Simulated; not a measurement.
# A breaking trace: apex to apex contact, between Rh (111) faces with pyramids, part 7 of 7

Aim: conductance and force as the electrodes are drawn apart.

DFT PBE, plane waves, PAW; relaxation of a junction, electrodes held but for their tips (the session's first sound run).

So far, conductance of the junction (G₀): step 3 (transmission, displacement 0 Å) 2.25; step 9 (displacement 0.9 Å) 0.811; step 11 (displacement 1.2 Å) 0.551; step 13 (displacement 1.5 Å) 0.339; step 15 (displacement 1.9 Å) 0.163.

### Step 18. The open system, displacement 2.4 Å

This step: DFT PBE, plane waves, PAW; transmission of a junction between electrodes.

The transmission is computed for this geometry in the same way.

Contents of input.yaml:

```yaml
crystal:
  lattice:
    - [8.1246569158, 0.0, 0.0]
    - [4.0623284579, 7.0361592861, 0.0]
    - [0.0, 0.0, 24.4290856394]
  atoms:
    - { symbol: Rh, position: [0.722222222, 0.722222222, -2.0e-10] }
    - { symbol: Rh, position: [0.722222222, 0.055555556, -2.0e-10] }
    - { symbol: Rh, position: [0.722222222, 0.388888889, -2.0e-10] }
    - { symbol: Rh, position: [0.055555556, 0.722222222, -2.0e-10] }
    - { symbol: Rh, position: [0.0555555557, 0.0555555557, -2.0e-10] }
    - { symbol: Rh, position: [0.0555555557, 0.3888888887, -2.0e-10] }
    - { symbol: Rh, position: [0.388888889, 0.722222222, -2.0e-10] }
    - { symbol: Rh, position: [0.3888888887, 0.0555555557, -2.0e-10] }
    - { symbol: Rh, position: [0.388888889, 0.388888889, -2.0e-10] }
    - { symbol: Rh, position: [0.8333333333, 0.8333333333, 0.0905171628] }
    - { symbol: Rh, position: [0.833333333, 0.166666667, 0.0905171628] }
    - { symbol: Rh, position: [0.833333333, 0.5, 0.0905171628] }
    - { symbol: Rh, position: [0.166666667, 0.833333333, 0.0905171628] }
    - { symbol: Rh, position: [0.1666666667, 0.1666666667, 0.0905171628] }
    - { symbol: Rh, position: [0.166666667, 0.5, 0.0905171628] }
    - { symbol: Rh, position: [0.5, 0.833333333, 0.0905171628] }
    - { symbol: Rh, position: [0.5, 0.166666667, 0.0905171628] }
    - { symbol: Rh, position: [0.5, 0.5, 0.0905171628] }
    - { symbol: Rh, position: [0.9444444443, 0.9444444443, 0.1810343263] }
    - { symbol: Rh, position: [0.944444444, 0.277777778, 0.1810343263] }
    - { symbol: Rh, position: [0.9444444443, 0.6111111113, 0.1810343263] }
    - { symbol: Rh, position: [0.277777778, 0.944444444, 0.1810343263] }
    - { symbol: Rh, position: [0.277777778, 0.277777778, 0.1810343263] }
    - { symbol: Rh, position: [0.277777778, 0.611111111, 0.1810343263] }
    - { symbol: Rh, position: [0.6111111113, 0.9444444443, 0.1810343263] }
    - { symbol: Rh, position: [0.611111111, 0.277777778, 0.1810343263] }
    - { symbol: Rh, position: [0.611111111, 0.611111111, 0.1810343263] }
    - { symbol: Rh, position: [0.394360733, 0.394360733, 0.2657449547] }
    - { symbol: Rh, position: [0.7112785339, 0.394360733, 0.2657449547] }
    - { symbol: Rh, position: [0.394360733, 0.7112785339, 0.2657449547] }
    - { symbol: Rh, position: [0.5, 0.5, 0.3482905427] }
    - { symbol: Rh, position: [0.5, 0.5, 0.5611922939] }
    - { symbol: Rh, position: [0.605639267, 0.605639267, 0.6437378819] }
    - { symbol: Rh, position: [0.2887214661, 0.605639267, 0.6437378819] }
    - { symbol: Rh, position: [0.605639267, 0.2887214661, 0.6437378819] }
    - { symbol: Rh, position: [0.388888889, 0.388888889, 0.7284485103] }
    - { symbol: Rh, position: [0.388888889, 0.722222222, 0.7284485103] }
    - { symbol: Rh, position: [0.3888888887, 0.0555555557, 0.7284485103] }
    - { symbol: Rh, position: [0.722222222, 0.388888889, 0.7284485103] }
    - { symbol: Rh, position: [0.722222222, 0.722222222, 0.7284485103] }
    - { symbol: Rh, position: [0.722222222, 0.055555556, 0.7284485103] }
    - { symbol: Rh, position: [0.0555555557, 0.3888888887, 0.7284485103] }
    - { symbol: Rh, position: [0.055555556, 0.722222222, 0.7284485103] }
    - { symbol: Rh, position: [0.0555555557, 0.0555555557, 0.7284485103] }
    - { symbol: Rh, position: [0.5, 0.5, 0.8189656738] }
    - { symbol: Rh, position: [0.5, 0.833333333, 0.8189656738] }
    - { symbol: Rh, position: [0.5, 0.166666667, 0.8189656738] }
    - { symbol: Rh, position: [0.833333333, 0.5, 0.8189656738] }
    - { symbol: Rh, position: [0.8333333333, 0.8333333333, 0.8189656738] }
    - { symbol: Rh, position: [0.833333333, 0.166666667, 0.8189656738] }
    - { symbol: Rh, position: [0.166666667, 0.5, 0.8189656738] }
    - { symbol: Rh, position: [0.166666667, 0.833333333, 0.8189656738] }
    - { symbol: Rh, position: [0.1666666667, 0.1666666667, 0.8189656738] }
    - { symbol: Rh, position: [0.611111111, 0.611111111, 0.9094828368] }
    - { symbol: Rh, position: [0.6111111113, 0.9444444443, 0.9094828368] }
    - { symbol: Rh, position: [0.611111111, 0.277777778, 0.9094828368] }
    - { symbol: Rh, position: [0.9444444443, 0.6111111113, 0.9094828368] }
    - { symbol: Rh, position: [0.9444444443, 0.9444444443, 0.9094828368] }
    - { symbol: Rh, position: [0.944444444, 0.277777778, 0.9094828368] }
    - { symbol: Rh, position: [0.277777778, 0.611111111, 0.9094828368] }
    - { symbol: Rh, position: [0.277777778, 0.944444444, 0.9094828368] }
    - { symbol: Rh, position: [0.277777778, 0.277777778, 0.9094828368] }
kpoints:
  mp_grid: { grid: [4, 4, 1] }
scf:
  occupations: { method: fermi_dirac, width: 0.1 }
hamiltonian:
  xc: pbe
output:
  transmission:
    leads: [[53, 0]]
    e_range: [-0.42, 0.42]
    de: 0.035
    kmesh: [4, 4]
  write_potential: true
  write_density: true
  volumetric_format: npy
```

Started as:

```bash
dft run input.yaml --threads 16 --pin off --max-ram 61440MiB --backend cuda --events-out ev --progress --plain --runs-dir out --max-vram 78GiB
```

Numbers of over 12 decimals in the logs are rounded to 6 here.

Output:

```text
[...]
Crystal: 62 atoms, lattice volume = 1396.522 Å³
Basis set: ecut = 420 eV, 27279 PW (Γ)
Bands: 633, of which v1, the nominal top of the filled ones, is band 527 counted from 1 (526 counted from 0)
Symmetry: 12 space group operations
[...]
k-points: 4 of 16
[...]
transmission: 172 of 172 steps passed
[...]
SCF converged after 10 iterations
[...]
--- Transmission ---
  basis      : 499 plane waves across, 43 finite elements along
  points     : 4, standing for a mesh of 4 x 4
  on the GPU : 4 of these points
[...]
filled         : 22.8 meV under the level at which it is neutral
    channels       : 1.462500e1 a spin
[...]
junction   : crystal 0 to crystal 0, -0.41 to 21.81 Å
    transmission   : 6.620225e-2 a spin
[...]
resistance     : 1.2138e-1 Ω µm² beyond half of each lead's own
```

It took 1.9 min on 1 × NVIDIA GB200 with 16 threads of Arm Neoverse V2, shared host; peak memory 6.3 GiB.

Transmission, one spin against energy, zero at the Fermi level:

| energy (eV) | transmission, one spin |
| --- | --- |
| -0.420 | 0.0150 |
| -0.350 | 0.0152 |
| -0.280 | 0.0279 |
| -0.210 | 0.0330 |
| -0.175 | 0.0346 |
| -0.105 | 0.0437 |
| -0.035 | 0.0544 |
| 0.000 | 0.0662 |
| 0.035 | 0.0570 |
| 0.105 | 0.0873 |
| 0.175 | 0.0865 |
| 0.210 | 0.0789 |
| 0.280 | 0.0924 |
| 0.350 | 0.0996 |
| 0.420 | 0.127 |

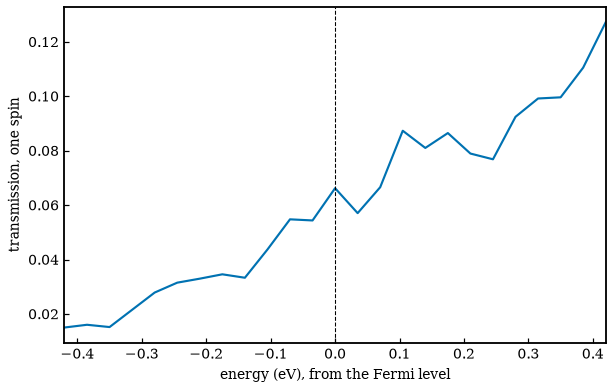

Transmission, one spin against energy.

The conductance is 0.0605 G₀. The conductance is 0.37 times that of the last run that gave one. The lead's Hamiltonian steps by 29.6 meV, which the program calls too much for a lead. The largest term of the program's error estimate is 198 %, from band edges of the leads and from resonances.

### Step 19. Side by side

Times are for 1 × NVIDIA GB200 with 16 threads of Arm Neoverse V2, shared host. The runs compared:

```
no.  displacement (Å)  conductance at 300 K (G₀)     time  memory (GiB)
  1                 0                      2.249    2 min           6.3
  2               0.3                      1.599    2 min           6.2
  3               0.6                      1.097  1.9 min           6.2
  4               0.9                     0.8108  1.8 min           6.3
  5               1.2                     0.5510  1.9 min           6.3
  6               1.5                     0.3389  1.9 min           6.4
  7               1.9                     0.1633  1.9 min           6.4
  8               2.4                    0.06053  1.9 min           6.3
```

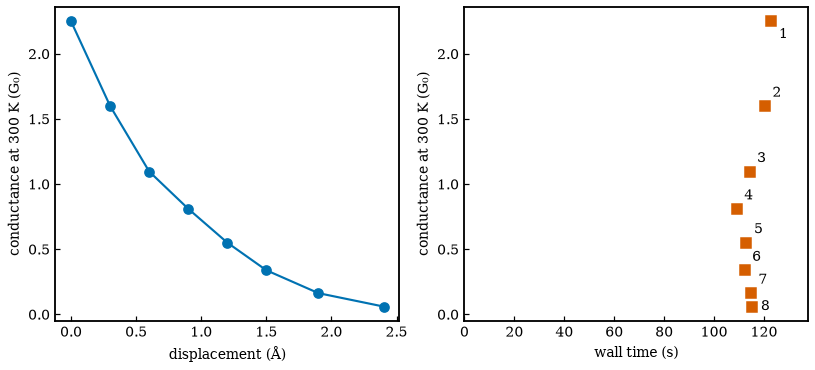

The series as plots; the last panel sets the first result against cost, with the runs numbered as in the table.

The runs together. Table of transmission by energy, zero at the Fermi level:

```
energy (eV)     0   0.3    0.9    1.2     1.9     2.4
     -0.420  2.51  2.12  0.419  0.205  0.0437  0.0150
     -0.280  2.36  1.70  0.595  0.349  0.0834  0.0279
     -0.210  2.42  1.60  0.566  0.348  0.0979  0.0330
     -0.140  2.07  1.42  0.628  0.377  0.0946  0.0333
      0.000  2.29  1.62  0.864  0.593   0.178  0.0662
      0.070  2.40  1.82  0.865  0.593   0.179  0.0666
      0.140  2.30  2.33   1.04  0.661   0.216  0.0810
      0.280  2.02  2.49   1.40  0.825   0.244  0.0924
      0.385  2.22  2.52   1.87   1.18   0.307   0.111
      0.420  2.00  2.29   1.97   1.32   0.353   0.127
```

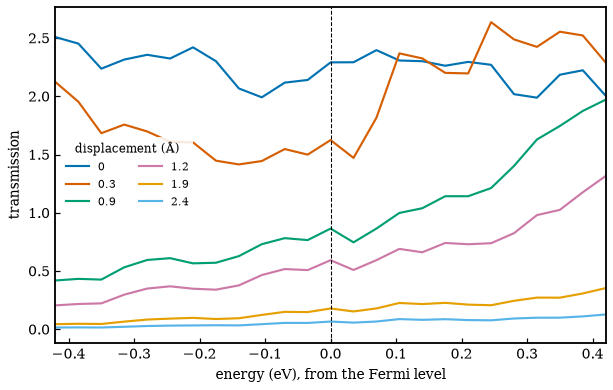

Transmission, plotted against energy.

### Step 20. Outcome

| Item | Value |
| --- | --- |
| conductance at 0 Å | 2.25 G₀ |
| conductance at 0.3 Å | 1.60 G₀ |
| conductance at 0.6 Å | 1.10 G₀ |
| conductance at 0.9 Å | 0.811 G₀ |
| conductance at 1.2 Å | 0.551 G₀ |
| conductance at 1.5 Å | 0.339 G₀ |
| conductance at 1.9 Å | 0.163 G₀ |
| conductance at 2.4 Å | 0.0605 G₀ |
| largest mean force between two steps, from the relaxed energies | 2.05 nN |

What this shows: Along the trace the conductance goes from 2.25 G₀ to 0.0605 G₀. The mean force, from the relaxations' energies at zero smearing, peaks at 2.05 nN between 0 and 0.3 Å and falls to 0.07 nN by the last step, so the contact gives way after its peak and the current then tunnels. Over the last step the conductance falls by a factor 2.7 while the apex atoms part by 0.51 Å, or 2.0 per Å; vacuum tunnelling through a barrier of 4 to 5 eV gives about 2 per Å. From the first step to the last, the distance that grows most is that between the two tip atoms, from 2.48 to 5.20 Å. The largest force falls in the first interval, so the trace may begin past the contact's plateau. Only 8 atoms are free, and every relaxation keeps 12 symmetry operations or more, which bars some slips and sideways moves. On the relaxations' thin mesh such forces are good to some tenths of a nN. Each step is relaxed from the one before without thermal motion; a real trace also samples thermal rearrangements. Transport is coherent and elastic here: the atoms are frozen, so scattering by vibrations plays no part. The free region is short: held atoms still bear up to 0.8 eV/Å after a relaxation. In 8 runs the program finds the step of the lead's Hamiltonian too large, so longer leads may change the transmission. One term of the program's error estimate for a conductance, of a junction or of the perfect wire, exceeds 1000 % in this session. A junction with open d shells ran without spin, and none was tried there; atoms at the junction may want a moment.

[Logs are printed without paths, hosts, clocks, repeated set-up lines and the standing remarks that a program may print on its own settings, such as how far it seeks lower states.]

[Hosts, paths, dates, database ids (printed as entryN), source tags and the programs' standing remarks are cut or masked in the printed files.]
